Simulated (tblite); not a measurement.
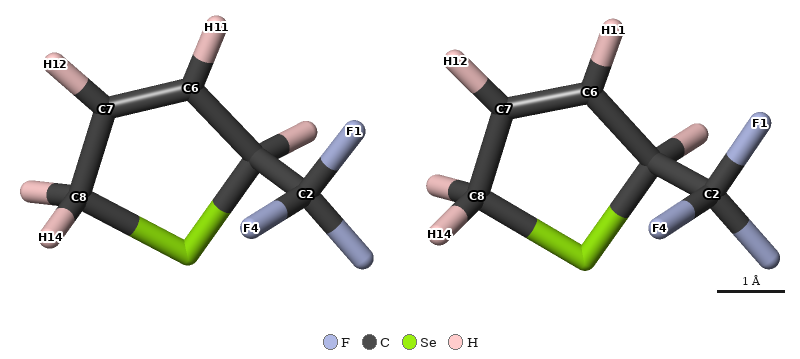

Two geometries of C5H5F3Se, drawn at one scale. One is the start of a relaxation, the other its converged end. A stick model, seen at a tilt.

Level of theory: GFN2-xTB geometry optimisation, gas phase (tblite 0.8.0). 

### Which of the two is the end point?

The left one is the relaxed one. An H atom moves most after the best rigid fit: 0.20 Å. By element the largest moves are H 0.20 Å, F 0.18 Å, Se 0.18 Å, C 0.11 Å. Some distances before and after: C–F 1.388 → 1.338 Å, C–Se 1.942 → 1.979 Å, C–F 1.365 → 1.340 Å, C–H 1.115 → 1.094 Å. Among the angles between lasting bonds that change: C–C–H 108.8° → 113.3°, C–C–H 121.1° → 117.6°, C–C–H 120.8° → 124.2°. Over 81 geometry steps the energy falls by 4.88 kcal/mol.

The GFN2-xTB geometry optimisation behind this (14 atoms in its input) took 0.53 s on one thread of Arm Neoverse V1, with a peak memory of 0.17 GiB. The host was shared, so the time is rough.
